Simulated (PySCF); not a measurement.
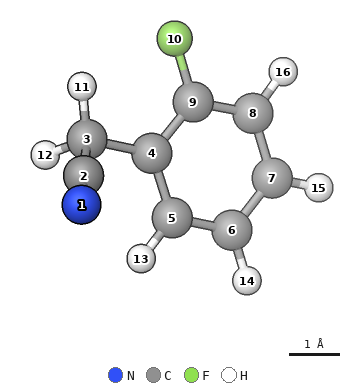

C₈H₆FN, before the relaxation. A ball-and-stick model, seen from a free direction.

The start comes from GFN2-xTB.

Theory: PySCF 2.14.0, density-fitted response routines, PBE0-D3(BJ)/def2-SVP geometry optimisation, gas phase.

```xyz
16

N     3.1778   -0.0532   -1.8535
C     2.6517    0.0428   -0.8440
C     1.9697    0.1578    0.4221
C     0.4781    0.0393    0.2272
C    -0.0743   -1.0435   -0.4457
C    -1.4422   -1.1437   -0.6247
C    -2.2848   -0.1601   -0.1333
C    -1.7585    0.9272    0.5408
C    -0.3889    1.0108    0.7083
F     0.1178    2.0766    1.3697
H     2.2233    1.1217    0.8712
H     2.3305   -0.6404    1.0800
H     0.5814   -1.8068   -0.8382
H    -1.8508   -1.9922   -1.1511
H    -3.3515   -0.2377   -0.2751
H    -2.3869    1.7103    0.9347
```

### Predict the outcome.

The energy falls by 10.1 kJ/mol in 12 geometry steps. The largest force component goes from 1.7 to 0.0076 eV/Å. The largest move after the best rigid fit is that of N1, 1.25 Å. By element the largest moves are N 1.25 Å, H 0.93 Å, C 0.56 Å, F 0.34 Å. Near-neighbour distances that change, for instance: C9–F10 1.353 → 1.337 Å, N1–C2 1.142 → 1.157 Å, C2–C3 1.443 → 1.455 Å, C5–H13 1.080 → 1.093 Å. Among the angles between lasting bonds that change: C2–C3–C4 110.3° → 113.9°, H11–C3–H12 108.6° → 105.6°, C3–C4–C9 121.2° → 118.2°. Groups turn about C3–C4 by about 50°.

Step by step:

```csv
step,"E − E(0), kJ/mol","largest force component, eV/Å"
0,0.00,1.7009
1,-5.94,0.1191
2,-6.14,0.0429
3,-6.20,0.1333
4,-6.40,0.0942
5,-6.63,0.1068
6,-7.46,0.1888
7,-8.24,0.3682
8,-9.23,0.1769
9,-9.88,0.1176
10,-9.95,0.0932
11,-10.10,0.0213
12,-10.11,0.0076
```

Final geometry:

```xyz
16

N     3.4315   -1.1240   -1.2592
C     2.7788   -0.4446   -0.5881
C     1.9465    0.4034    0.2524
C     0.4660    0.1438    0.1067
C    -0.0767   -0.8377   -0.7235
C    -1.4569   -1.0190   -0.8073
C    -2.3138   -0.2157   -0.0584
C    -1.7937    0.7714    0.7776
C    -0.4185    0.9319    0.8451
F     0.0943    1.8734    1.6435
H     2.1722    1.4566    0.0155
H     2.2566    0.2627    1.3018
H     0.5973   -1.4661   -1.3110
H    -1.8617   -1.7929   -1.4624
H    -3.3953   -0.3539   -0.1220
H    -2.4342    1.4196    1.3780
```

The end point in the same view:

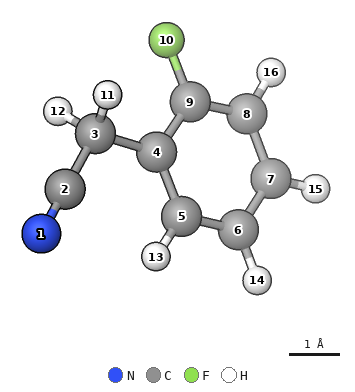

Timing: the PBE0-D3(BJ)/def2-SVP geometry optimisation behind this (16 atoms in its input) needed 6.3 min (wall time) on one thread (processor not recorded).
